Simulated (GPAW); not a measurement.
## Run report: CH₆SSi, geometry relaxation (part 1 of 5)

The run: geometry relaxation of CH₆SSi (Si(SMe)H3), SMILES [H][Si]([H])([H])SC. Method and program: revPBE/dzp, RKS, scalar-relativistic datasets (GPAW 26.7.0).

The geometry comes from this level: GFN2-xTB.

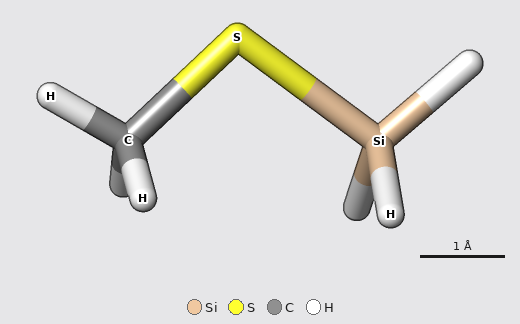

*The structure as given in the input (stick view, seen on its broad side).*

Bond lengths as drawn: C–H 1.08 to 1.09 Å, C–S 1.82 Å, H–Si 1.45 to 1.46 Å and S–Si 2.14 Å.

**Summary**

- outcome: converged
- energy relative to the program's reference atoms: −37.8100 eV
- basis functions: 69
- largest force: 0.028 eV/Å
- HOMO: −5.48 eV
- LUMO: −0.31 eV
- dipole moment: 1.21 D
- hardware: 1 thread of Intel Xeon @ 2.70GHz, 189 GiB of memory available, shared host
- wall time: 5.8 min
- peak memory: 0.96 GiB

**Remarks**

Settings chosen away from the usual ones: nbands set to -2; mixer set to pulay; beta set to 0.1; nmaxold set to 5; weight set to 50.0.

**The input (calc.py)**
```python
from ase.io import read, write
from ase.optimize import BFGS
from gpaw import GPAW

# Geometry
molecule = read('ch6ssi.xyz')
molecule.center(vacuum=4.5)

# DFT calculator
calc = GPAW(mode='lcao',
            h=0.18,
            maxiter=100,
            nbands=-2,
            poissonsolver={'name': 'MomentCorrectionPoissonSolver', 'poissonsolver': 'fast', 'moment_corrections': 9},
            occupations={'name': 'fermi-dirac', 'width': 0.02},
            mixer={'name': 'pulay', 'beta': 0.1, 'nmaxold': 5, 'weight': 50.0},
            symmetry='off',
            basis='dzp',
            xc='revPBE',
            txt='-')
molecule.calc = calc

opt = BFGS(molecule, trajectory='ch6ssi.traj')
converged = opt.run(fmax=0.03, steps=60)
print('Converged:', converged)
print(f'Final energy = {molecule.get_potential_energy():.5f} eV')
write('relaxed.xyz', molecule)
```

**File ch6ssi.xyz**
```
9

Si    -0.367610     0.847030    -1.211930
S     -0.424760     0.796280     0.927960
C      0.355170    -0.820020     1.235220
H     -0.246300    -1.606270     0.789020
H      0.395280    -0.950100     2.311360
H      1.359700    -0.829060     0.823290
H      1.030150     0.837800    -1.633380
H     -1.060400     2.076470    -1.540820
H     -1.041220    -0.352130    -1.700720
```

Run as:
```bash
python calc.py
```

**The program's output**
```
__  _  _
 | _ |_)|_||  |
 |__||  | ||/\| - 26.7.0

units:  Angstrom and eV
cores:  1
OpenMP: False

Versions:
  Python: 3.12.14
  ASE:    3.29.0
  Numpy:  2.5.5
  Scipy:  1.18.1
  Libxc:  7.0.0

Input parameters:
  mode=LCAO(),
  basis={'default': 'dzp'},
  h=0.18,
  maxiter=100,
  mixer=Pulay(name='pulay', nmaxold=5, beta=0.1, weight=50.0, sigma=0.015, g_ss=None),
  nbands=-2,
  occupations=Occupations(name='fermi-dirac', width=0.02),
  poissonsolver=PoissonSolver(name='MomentCorrectionPoissonSolver', poissonsolver='fast', moment_corrections=9),
  symmetry=Symmetry(point_group=False, time_reversal=False),
  xc=XC(name='revPBE')
         .---------------------------.
        /|                           |
       / |                           |
      /  |                           |
     /   |                           |
    /    |                           |
   /     |                           |
  /      |                           |
 *       |                           |
 |       |                           |
 |       |         H                 |
 |       |        S                  |
 |       |         C H               |
 |       |       HSi                 |
 |       |            H              |
 |       |      H                    |
 |       .---------------------------.
 |      /                           /
 |     /                           /
 |    /                           /
 |   /                           /
 |  /                           /
 | /                           /
 |/                           /
 *---------------------------*

Atoms  # Å, Bohr magnetons
|   | symbol |        x |        y |        z |    initial magnetic moments |
|---|--------|----------|----------|----------|-----------------------------|
| 0 |     Si | 5.192790 | 6.953300 | 4.988790 | ( 0.0000,  0.0000,  0.0000) |
| 1 |      S | 5.135640 | 6.902550 | 7.128680 | ( 0.0000,  0.0000,  0.0000) |
| 2 |      C | 5.915570 | 5.286250 | 7.435940 | ( 0.0000,  0.0000,  0.0000) |
| 3 |      H | 5.314100 | 4.500000 | 6.989740 | ( 0.0000,  0.0000,  0.0000) |
| 4 |      H | 5.955680 | 5.156170 | 8.512080 | ( 0.0000,  0.0000,  0.0000) |
| 5 |      H | 6.920100 | 5.277210 | 7.024010 | ( 0.0000,  0.0000,  0.0000) |
| 6 |      H | 6.590550 | 6.944070 | 4.567340 | ( 0.0000,  0.0000,  0.0000) |
| 7 |      H | 4.500000 | 8.182740 | 4.659900 | ( 0.0000,  0.0000,  0.0000) |
| 8 |      H | 4.519180 | 5.754140 | 4.500000 | ( 0.0000,  0.0000,  0.0000) |

Unit cell  # Å
| periodic |         x |         y |         z |   lengths |    angles |
|----------|-----------|-----------|-----------|-----------|-----------|
|       no | 11.420100 |  0.000000 |  0.000000 | 11.420100 | 90.000000 |
|       no |  0.000000 | 12.682740 |  0.000000 | 12.682740 | 90.000000 |
|       no |  0.000000 |  0.000000 | 13.012080 | 13.012080 | 90.000000 |

Number of symmetries: 1
Symmetry operations  # r_c * U_cc + t_c -> r_c
|   | kind |            matrix            |
|---|------|------------------------------|
| 0 |  E   |  1, 0, 0,  0, 1, 0,  0, 0, 1 |

BZ-sampling:
  Number of BZ points: 1
  Number of IBZ points: 1

  Monkhorst-Pack size: [1, 1, 1]
  Monkhorst-Pack shift: [0, 0, 0]

K-points  # in reciprocal-cell coordinates
|   |                                coordinates |     weight |
|---|--------------------------------------------|------------|
| 0 | (  0.00000000,   0.00000000,   0.00000000) | 1.00000000 |

basis functions: 69
Spin-components: 1 (collinear spins)
Bands:           12
Projectors:      33
Spin-degeneracy: 2
Datatype:        <class 'float'>

  Storage: CPU
  Wave functions: 6_624 bytes (6_624 per core)

Parallelization:
  kpt:    1
  domain: 1
  band:   1

Density:
  Valence electrons: 20.0
  Components: 1
  Grid points: [64 72 72]
  Charge: 0.0  # |e|

Potential:
  Grid points: [64 72 72]

species:
  Si:
    name:    Silicon
    Z:       14.0
    valence: 4
    core:    10
    charge:  0.0  # [|e|]
    file:    Si.revPBE.gz
    compensation charges:
      type: gauss
      rc: 0.33  # [Å]
      lmax: 2
    cutoffs:
      filter: 1.86  # [Å]
      core: 2.06  # [Å]
    projectors
    | kind |    occ | energy [eV] | rcut [Å] |
    |------|--------|-------------|----------|
    |   3s |  2.000 |     -10.782 |    1.058 |
    |   3p |  2.000 |      -4.060 |    1.058 |
    |    s |        |      16.430 |    1.058 |
    |    p |        |      23.151 |    1.058 |
    |    d |        |       0.000 |    1.058 |

    LCAO basis set for Si:
      Name: dzp
      File: Si.dzp.basis.gz
      Number of radial functions: 5
      Number of spherical harmonics: 13
        l=0, rc=6.8594 Bohr: 3s-sz confined orbital
        l=1, rc=9.0625 Bohr: 3p-sz confined orbital
        l=0, rc=3.8906 Bohr: 3s-dz split-valence wave
        l=1, rc=5.2344 Bohr: 3p-dz split-valence wave
        l=2, rc=9.0625 Bohr: d-type Gaussian polarization
      Number of RI-basis functions 0

  S:
    name:    Sulfur
    Z:       16.0
    valence: 6
    core:    10
    charge:  0.0  # [|e|]
    file:    S.revPBE.gz
    compensation charges:
      type: gauss
      rc: 0.24  # [Å]
      lmax: 2
    cutoffs:
      filter: 1.77  # [Å]
      core: 1.66  # [Å]
    projectors
    | kind |    occ | energy [eV] | rcut [Å] |
    |------|--------|-------------|----------|
    |   3s |  2.000 |     -17.230 |    0.974 |
    |   3p |  4.000 |      -6.978 |    0.979 |
    |    s |        |       9.981 |    0.974 |
    |    p |        |      20.234 |    0.979 |
    |    d |        |       0.000 |    0.900 |

    LCAO basis set for S:
      Name: dzp
      File: S.dzp.basis.gz
      Number of radial functions: 5
      Number of spherical harmonics: 13
        l=0, rc=5.5156 Bohr: 3s-sz confined orbital
        l=1, rc=6.9375 Bohr: 3p-sz confined orbital
        l=0, rc=3.0469 Bohr: 3s-dz split-valence wave
        l=1, rc=3.9375 Bohr: 3p-dz split-valence wave
        l=2, rc=6.9375 Bohr: d-type Gaussian polarization
      Number of RI-basis functions 0

  C:
    name:    Carbon
    Z:       6.0
    valence: 4
    core:    2
    charge:  0.0  # [|e|]
    file:    C.revPBE.gz
    compensation charges:
      type: gauss
      rc: 0.20  # [Å]
      lmax: 2
    cutoffs:
      filter: 1.14  # [Å]
      core: 1.14  # [Å]
    projectors
    | kind |    occ | energy [eV] | rcut [Å] |
    |------|--------|-------------|----------|
    |   2s |  2.000 |     -13.783 |    0.635 |
    |   2p |  2.000 |      -5.237 |    0.635 |
    |    s |        |      13.429 |    0.635 |
    |    p |        |      21.974 |    0.635 |
    |    d |        |       0.000 |    0.635 |

    LCAO basis set for C:
      Name: dzp
      File: C.dzp.basis.gz
      Number of radial functions: 5
      Number of spherical harmonics: 13
        l=0, rc=5.5469 Bohr: 2s-sz confined orbital
        l=1, rc=6.6719 Bohr: 2p-sz confined orbital
        l=0, rc=3.0312 Bohr: 2s-dz split-valence wave
        l=1, rc=3.7500 Bohr: 2p-dz split-valence wave
        l=2, rc=6.6719 Bohr: d-type Gaussian polarization
      Number of RI-basis functions 0

  H:
    name:    Hydrogen
    Z:       1.0
    valence: 1
    core:    0
    charge:  0.0  # [|e|]
    file:    H.revPBE.gz
    compensation charges:
      type: gauss
      rc: 0.15  # [Å]
      lmax: 2
    cutoffs:
      filter: 0.85  # [Å]
      core: 0.53  # [Å]
    projectors
    | kind |    occ | energy [eV] | rcut [Å] |
    |------|--------|-------------|----------|
    |   1s |  1.000 |      -6.547 |    0.476 |
    |    s |        |      20.664 |    0.476 |
    |    p |        |       0.000 |    0.476 |

    LCAO basis set for H:
      Name: dzp
      File: H.dzp.basis.gz
      Number of radial functions: 3
      Number of spherical harmonics: 5
        l=0, rc=6.4219 Bohr: 1s-sz confined orbital
        l=0, rc=3.6094 Bohr: 1s-dz split-valence wave
        l=1, rc=6.4219 Bohr: p-type Gaussian polarization
      Number of RI-basis functions 0

Reference energy: -19854.052119  # eV

eigensolver:
  <gpaw.new.lcao.eigensolver.LCAOEigensolver object at 0x7f8145ef41a0>
density mixing:
  Pulay-Mixer
  Linear mixing parameters: 0.1
  Old densities: 5
  Fourier metric: weight=50.0, sigma=0.015

occupation numbers:
  Fermi-Dirac:
    width: 0.0200  # eV

FastPoissonSolver using
    Stencil: 6*3+1=19 point O(h^6) finite-difference Laplacian
    FFT axes: []
    FST axes: [np.int64(0), np.int64(1), np.int64(2)]

    1 moment corrections:
      [center] range(0, 9)
xc functional:
  name: revPBE with 2 nearest neighbor stencil
interpolation: tri-quintic # 5. degree polynomial

         .---------------------------.
        /|                           |
       / |                           |
      /  |                           |
     /   |                           |
    /    |                           |
   /     |                           |
  /      |                           |
 *       |                           |
 |       |                           |
 |       |         H                 |
 |       |        S                  |
 |       |         C H               |
 |       |       HSi                 |
 |       |            H              |
 |       |      H                    |
 |       .---------------------------.
 |      /                           /
 |     /                           /
 |    /                           /
 |   /                           /
 |  /                           /
 | /                           /
 |/                           /
 *---------------------------*

Atoms  # Å, Bohr magnetons
|   | symbol |        x |        y |        z |    initial magnetic moments |
|---|--------|----------|----------|----------|-----------------------------|
| 0 |     Si | 5.192790 | 6.953300 | 4.988790 | ( 0.0000,  0.0000,  0.0000) |
| 1 |      S | 5.135640 | 6.902550 | 7.128680 | ( 0.0000,  0.0000,  0.0000) |
| 2 |      C | 5.915570 | 5.286250 | 7.435940 | ( 0.0000,  0.0000,  0.0000) |
| 3 |      H | 5.314100 | 4.500000 | 6.989740 | ( 0.0000,  0.0000,  0.0000) |
| 4 |      H | 5.955680 | 5.156170 | 8.512080 | ( 0.0000,  0.0000,  0.0000) |
| 5 |      H | 6.920100 | 5.277210 | 7.024010 | ( 0.0000,  0.0000,  0.0000) |
| 6 |      H | 6.590550 | 6.944070 | 4.567340 | ( 0.0000,  0.0000,  0.0000) |
| 7 |      H | 4.500000 | 8.182740 | 4.659900 | ( 0.0000,  0.0000,  0.0000) |
| 8 |      H | 4.519180 | 5.754140 | 4.500000 | ( 0.0000,  0.0000,  0.0000) |

Unit cell  # Å
| periodic |         x |         y |         z |   lengths |    angles |
|----------|-----------|-----------|-----------|-----------|-----------|
|       no | 11.420100 |  0.000000 |  0.000000 | 11.420100 | 90.000000 |
|       no |  0.000000 | 12.682740 |  0.000000 | 12.682740 | 90.000000 |
|       no |  0.000000 |  0.000000 | 13.012080 | 13.012080 | 90.000000 |

Number of symmetries: 1
Symmetry operations  # r_c * U_cc + t_c -> r_c
|   | kind |            matrix            |
|---|------|------------------------------|
| 0 |  E   |  1, 0, 0,  0, 1, 0,  0, 0, 1 |

BZ-sampling:
  Number of BZ points: 1
  Number of IBZ points: 1

  Monkhorst-Pack size: [1, 1, 1]
  Monkhorst-Pack shift: [0, 0, 0]

K-points  # in reciprocal-cell coordinates
|   |                                coordinates |     weight |
|---|--------------------------------------------|------------|
| 0 | (  0.00000000,   0.00000000,   0.00000000) | 1.00000000 |

basis functions: 69
Spin-components: 1 (collinear spins)
Bands:           12
Projectors:      33
Spin-degeneracy: 2
Datatype:        <class 'float'>

  Storage: CPU
  Wave functions: 6_624 bytes (6_624 per core)

Parallelization:
  kpt:    1
  domain: 1
  band:   1

Density:
  Valence electrons: 20.0
  Components: 1
  Grid points: [64 72 72]
  Charge: 0.0  # |e|

Potential:
  Grid points: [64 72 72]

species:
  Si:
    name:    Silicon
    Z:       14.0
    valence: 4
    core:    10
    charge:  0.0  # [|e|]
    file:    Si.revPBE.gz
    compensation charges:
      type: gauss
      rc: 0.33  # [Å]
      lmax: 2
    cutoffs:
      filter: 1.86  # [Å]
      core: 2.06  # [Å]
    projectors
    | kind |    occ | energy [eV] | rcut [Å] |
    |------|--------|-------------|----------|
    |   3s |  2.000 |     -10.782 |    1.058 |
    |   3p |  2.000 |      -4.060 |    1.058 |
    |    s |        |      16.430 |    1.058 |
    |    p |        |      23.151 |    1.058 |
    |    d |        |       0.000 |    1.058 |

    LCAO basis set for Si:
      Name: dzp
      File: Si.dzp.basis.gz
      Number of radial functions: 5
      Number of spherical harmonics: 13
        l=0, rc=6.8594 Bohr: 3s-sz confined orbital
        l=1, rc=9.0625 Bohr: 3p-sz confined orbital
        l=0, rc=3.8906 Bohr: 3s-dz split-valence wave
        l=1, rc=5.2344 Bohr: 3p-dz split-valence wave
        l=2, rc=9.0625 Bohr: d-type Gaussian polarization
      Number of RI-basis functions 0

  S:
    name:    Sulfur
    Z:       16.0
    valence: 6
    core:    10
    charge:  0.0  # [|e|]
    file:    S.revPBE.gz
    compensation charges:
      type: gauss
      rc: 0.24  # [Å]
      lmax: 2
    cutoffs:
      filter: 1.77  # [Å]
      core: 1.66  # [Å]
    projectors
    | kind |    occ | energy [eV] | rcut [Å] |
    |------|--------|-------------|----------|
    |   3s |  2.000 |     -17.230 |    0.974 |
    |   3p |  4.000 |      -6.978 |    0.979 |
    |    s |        |       9.981 |    0.974 |
    |    p |        |      20.234 |    0.979 |
    |    d |        |       0.000 |    0.900 |

    LCAO basis set for S:
      Name: dzp
      File: S.dzp.basis.gz
      Number of radial functions: 5
      Number of spherical harmonics: 13
        l=0, rc=5.5156 Bohr: 3s-sz confined orbital
        l=1, rc=6.9375 Bohr: 3p-sz confined orbital
        l=0, rc=3.0469 Bohr: 3s-dz split-valence wave
        l=1, rc=3.9375 Bohr: 3p-dz split-valence wave
        l=2, rc=6.9375 Bohr: d-type Gaussian polarization
      Number of RI-basis functions 0

  C:
    name:    Carbon
    Z:       6.0
    valence: 4
    core:    2
    charge:  0.0  # [|e|]
    file:    C.revPBE.gz
    compensation charges:
      type: gauss
      rc: 0.20  # [Å]
      lmax: 2
    cutoffs:
      filter: 1.14  # [Å]
      core: 1.14  # [Å]
    projectors
    | kind |    occ | energy [eV] | rcut [Å] |
    |------|--------|-------------|----------|
    |   2s |  2.000 |     -13.783 |    0.635 |
    |   2p |  2.000 |      -5.237 |    0.635 |
    |    s |        |      13.429 |    0.635 |
    |    p |        |      21.974 |    0.635 |
    |    d |        |       0.000 |    0.635 |

    LCAO basis set for C:
      Name: dzp
      File: C.dzp.basis.gz
      Number of radial functions: 5
      Number of spherical harmonics: 13
        l=0, rc=5.5469 Bohr: 2s-sz confined orbital
        l=1, rc=6.6719 Bohr: 2p-sz confined orbital
        l=0, rc=3.0312 Bohr: 2s-dz split-valence wave
        l=1, rc=3.7500 Bohr: 2p-dz split-valence wave
        l=2, rc=6.6719 Bohr: d-type Gaussian polarization
      Number of RI-basis functions 0
```
